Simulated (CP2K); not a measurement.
# Propane: bond lengths and angles

Propane (C₃H₈), its geometry optimised with PBE in CP2K. Hydrogen atoms carry no label.

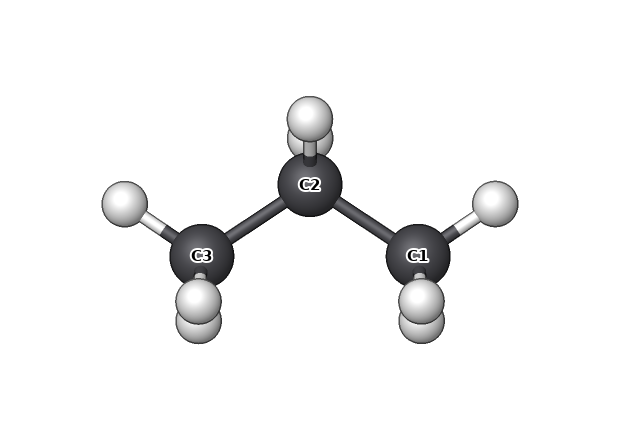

| bond | length (Å) |
| --- | --- |
| C1–C2 | 1.531 |
| C2–C3 | 1.531 |

| angle | degrees |
| --- | --- |
| C1–C2–C3 | 112.5 |

Measured cost: 68 s on 2 threads of Arm Neoverse V1, shared host (CP2K, relaxation, PBE, C3H8, 11 atoms, basis TZV2P-MOLOPT).
